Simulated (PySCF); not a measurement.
## CH₉FSi₃: one change and its effect

System: CH₉FSi₃.
Method of the first run: GIAO PBE0/6-31G* NMR shielding, non-relativistic, gas phase (PySCF 2.14.0).

The geometry comes from this level: PBE0-D3(BJ)/def2-SVP. Text and figures count atoms from 1; the logs count them from 0 in places.

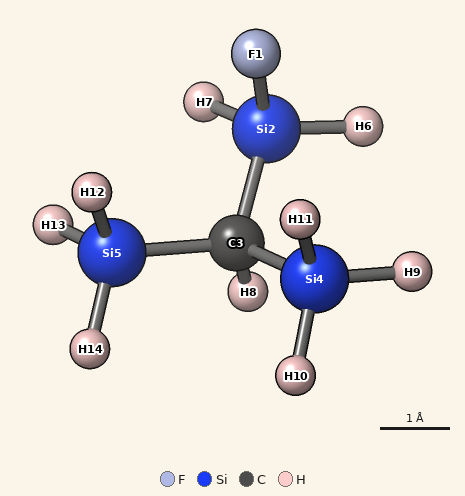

The structure (ball-and-stick view, seen at a tilt; atoms are numbered from 1 in the order of the input). Bond lengths as drawn: C–H 1.11 Å, C–Si 1.87 to 1.89 Å, F–Si 1.63 Å and H–Si 1.49 to 1.50 Å.

## The input, the first run
```
{"job": {"kind": "nmr", "xc": "PBE0", "basis": "6-31G*", "pop": true}, "charge": 0, "multiplicity": 1}
F     -1.147148    -1.331496     1.589854
Si    -1.127145    -1.312554    -0.037318
C      0.052797     0.020679    -0.593181
Si    -0.478005     1.741200    -0.016721
Si     1.850980    -0.358194    -0.152387
H     -2.515382    -1.033116    -0.504093
H     -0.686384    -2.659148    -0.501275
H     -0.010253     0.023264    -1.700028
H     -1.897474     2.000615    -0.409140
H      0.393115     2.781851    -0.644106
H     -0.358347     1.845258     1.467265
H      2.034703    -0.315607     1.328468
H      2.225662    -1.719404    -0.645734
H      2.757158     0.650184    -0.781795
```

The first line tells a small driver script what to run in PySCF; the rest is the geometry in Å.

Launched with:
```bash
OMP_NUM_THREADS=1 python <driver script> task.json out
```

Hardware: 1 CPU thread, shared host.

## Output (the first run)
```
coarse grid: 12624 points
cycle   1  E = -1011.2958820047  dE = -1.166e-02  |g| = 6.041e-01  |ddm| = 3.040e+00
cycle   2  E = -1011.2243580389  dE =  7.152e-02  |g| = 8.859e-01  |ddm| = 1.184e+00
cycle   3  E = -1011.3654942883  dE = -1.411e-01  |g| = 5.288e-02  |ddm| = 7.390e-01
cycle   4  E = -1011.3658349714  dE = -3.407e-04  |g| = 3.208e-02  |ddm| = 6.565e-02
cycle   5  E = -1011.3660868342  dE = -2.519e-04  |g| = 5.341e-03  |ddm| = 3.344e-02
cycle   6  E = -1011.3660966180  dE = -9.784e-06  |g| = 5.034e-04  |ddm| = 8.520e-03
final grid: 106944 points
cycle   7  E = -1011.3158191074  dE = -7.409e-06  |g| = 4.332e-03  |ddm| = 1.132e-02
cycle   8  E = -1011.3158139689  dE =  5.138e-06  |g| = 6.221e-03  |ddm| = 9.483e-03
cycle   9  E = -1011.3158240808  dE = -1.011e-05  |g| = 2.350e-04  |ddm| = 5.769e-03
cycle  10  E = -1011.3158240929  dE = -1.214e-08  |g| = 1.009e-04  |ddm| = 3.120e-04
cycle  11  E = -1011.3158240944  dE = -1.457e-09  |g| = 3.068e-05  |ddm| = 1.013e-04
cycle  12  E = -1011.3158240946  dE = -2.501e-10  |g| = 2.365e-06  |ddm| = 3.749e-05
converged SCF energy = -1011.3158240946

GIAO shielding tensors (ppm)
atom      isotropic    diamagn.    paramagn.     s11        s22        s33       span
  0 F      387.059     468.380     -81.322    358.599    388.114    414.463     55.863
  1 Si     388.527     879.609    -491.082    349.341    379.709    436.532     87.191
  2 C      205.230     248.605     -43.375    183.766    205.481    226.444     42.679
  3 Si     452.539     882.161    -429.622    425.752    439.491    492.374     66.622
  4 Si     452.142     882.075    -429.933    423.317    440.516    492.594     69.276
  5 H       26.297      29.431      -3.134     23.019     24.518     31.353      8.334
  6 H       26.290      29.387      -3.097     22.989     24.562     31.319      8.330
  7 H       33.256      30.104       3.152     27.986     29.425     42.357     14.371
  8 H       27.462      29.802      -2.340     23.963     25.658     32.767      8.804
  9 H       27.614      29.775      -2.162     23.976     25.909     32.957      8.981
 10 H       27.639      30.326      -2.686     24.418     26.073     32.427      8.008
 11 H       27.623      30.240      -2.617     24.397     26.063     32.410      8.013
 12 H       27.462      29.713      -2.250     23.934     25.670     32.783      8.850
 13 H       27.608      29.693      -2.085     23.960     25.907     32.956      8.996
```

The second run used a changed input.

## The two runs side by side

| quantity | the first run | the second run |
| --- | --- | --- |
| outcome | converged | converged |
| total energy (hartree) | −1011.315824 | −1011.454633 |
| HOMO (eV) | −8.76 | −8.90 |
| LUMO (eV) | 0.23 | −0.39 |
| dipole moment (D) | 1.89 | 1.99 |
| shielding of F1 (ppm) | 387.1 | 385.3 |
| shielding of Si2 (ppm) | 388.5 | 334.5 |
| shielding of C3 (ppm) | 205.2 | 195.3 |
| shielding of Si4 (ppm) | 452.5 | 407.4 |
| shielding of Si5 (ppm) | 452.1 | 406.9 |
| shielding of H8 (ppm) | 33.3 | 32.3 |
| shielding of H11 (ppm) | 27.6 | 27.1 |
| SCF iterations | 12 | 13 |
| basis functions | 100 | 213 |
| wall time (shared host) | 18 s | 49 s |

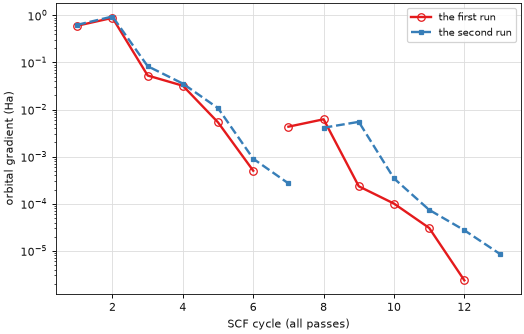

Convergence of the two runs: orbital gradient against the SCF cycle. A break in a curve parts two SCF passes (coarse and final grid). The first run takes 12 cycles in all, and the second run takes 13.

What was changed in the input?

The change (lines with − go, lines with + come):
```diff
-"basis": "6-31G*"
+"basis": "6-311+G(2d,p)"
```

The total energy of the second run is 87.1 kcal/mol lower, which measures the change of settings and not a stability. The HOMO goes from −8.76 to −8.90 eV. The LUMO goes from 0.23 to −0.39 eV. The dipole moment goes from 1.89 to 1.99 D. Of all shieldings, the largest change is that of Si2, by −54.1 ppm. Diffuse functions give room to the loosely bound empty orbitals, which lowers the LUMO. The SCF takes 13 iterations against 12. The basis functions go from 100 to 213.

## Output (the second run)
```
coarse grid: 12624 points
cycle   1  E = -1011.3763506266  dE = -4.530e-02  |g| = 6.311e-01  |ddm| = 2.756e+00
cycle   2  E = -1011.2954248345  dE =  8.093e-02  |g| = 9.467e-01  |ddm| = 9.343e-01
cycle   3  E = -1011.4427033764  dE = -1.473e-01  |g| = 8.336e-02  |ddm| = 6.132e-01
cycle   4  E = -1011.4434892220  dE = -7.858e-04  |g| = 3.559e-02  |ddm| = 6.203e-02
cycle   5  E = -1011.4437473483  dE = -2.581e-04  |g| = 1.070e-02  |ddm| = 3.489e-02
cycle   6  E = -1011.4437773233  dE = -2.998e-05  |g| = 9.036e-04  |ddm| = 1.122e-02
cycle   7  E = -1011.4437775579  dE = -2.345e-07  |g| = 2.706e-04  |ddm| = 1.332e-03
final grid: 106944 points
cycle   8  E = -1011.4546291894  dE = -2.347e-05  |g| = 4.120e-03  |ddm| = 2.931e-02
cycle   9  E = -1011.4546260120  dE =  3.177e-06  |g| = 5.486e-03  |ddm| = 6.797e-03
cycle  10  E = -1011.4546328509  dE = -6.839e-06  |g| = 3.456e-04  |ddm| = 4.043e-03
cycle  11  E = -1011.4546328815  dE = -3.062e-08  |g| = 7.432e-05  |ddm| = 4.730e-04
cycle  12  E = -1011.4546328827  dE = -1.192e-09  |g| = 2.741e-05  |ddm| = 9.243e-05
cycle  13  E = -1011.4546328828  dE = -1.251e-10  |g| = 8.712e-06  |ddm| = 2.123e-05
converged SCF energy = -1011.4546328828

GIAO shielding tensors (ppm)
atom      isotropic    diamagn.    paramagn.     s11        s22        s33       span
  0 F      385.310     466.663     -81.353    364.870    384.282    406.778     41.908
  1 Si     334.454     876.972    -542.518    289.072    326.848    387.443     98.371
  2 C      195.262     245.176     -49.913    173.129    194.141    218.516     45.387
  3 Si     407.434     879.872    -472.438    373.981    391.209    457.111     83.130
  4 Si     406.895     879.806    -472.911    371.171    392.265    457.248     86.076
  5 H       25.943      28.989      -3.045     23.018     24.177     30.635      7.617
  6 H       25.943      28.976      -3.033     23.010     24.231     30.587      7.577
  7 H       32.265      30.556       1.709     27.537     29.071     40.188     12.651
  8 H       26.975      29.170      -2.195     23.653     25.065     32.207      8.554
  9 H       27.116      29.223      -2.106     23.697     25.419     32.232      8.535
 10 H       27.133      29.530      -2.397     24.169     25.580     31.651      7.482
 11 H       27.127      29.459      -2.332     24.165     25.565     31.652      7.487
 12 H       26.979      29.096      -2.117     23.650     25.078     32.210      8.560
 13 H       27.112      29.159      -2.047     23.675     25.431     32.232      8.557
```

Hardware used for the timed runs behind this: one thread of Arm Neoverse N1. The machines were shared with other jobs.
